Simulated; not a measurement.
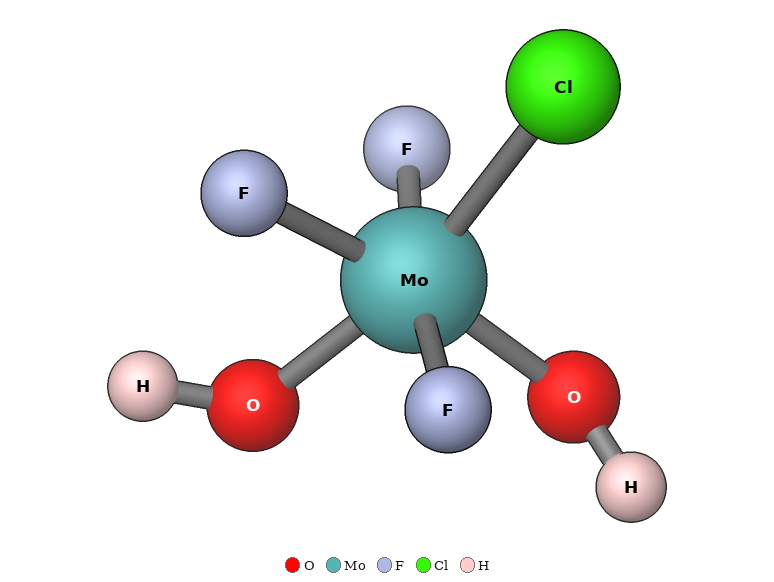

The species is neutral and a spin singlet. The geometry was computed by an optimisation with PBE0-D4/def2-TZVP. No frequency run is at hand to confirm it as a minimum. Program: an electronic-structure code.

Tabulate HOMO–LUMO gap (eV) at these levels: B3LYP-D4/def2-TZVPP; PBE-D4/def2-TZVPP; PBE0-D4/def2-TZVPP; r2SCAN-D4/def2-TZVPP; ωB97M-V/def2-TZVPP; ωB97X-V/def2-TZVPP.

| level | HOMO–LUMO gap (eV) |
| --- | --- |
| B3LYP-D4/def2-TZVPP | 4.32 |
| PBE-D4/def2-TZVPP | 2.83 |
| PBE0-D4/def2-TZVPP | 4.78 |
| r2SCAN-D4/def2-TZVPP | 3.09 |
| ωB97M-V/def2-TZVPP | 9.03 |
| ωB97X-V/def2-TZVPP | 9.16 |

Run times: 6 timed runs behind this (inputs of 9 atoms) needed 11 to 19 s of wall time each (median 15 s), on one NVIDIA H100 GPU, with 2 threads of AMD EPYC 7R13. The hosts and some GPUs were shared, and the program was a development build.
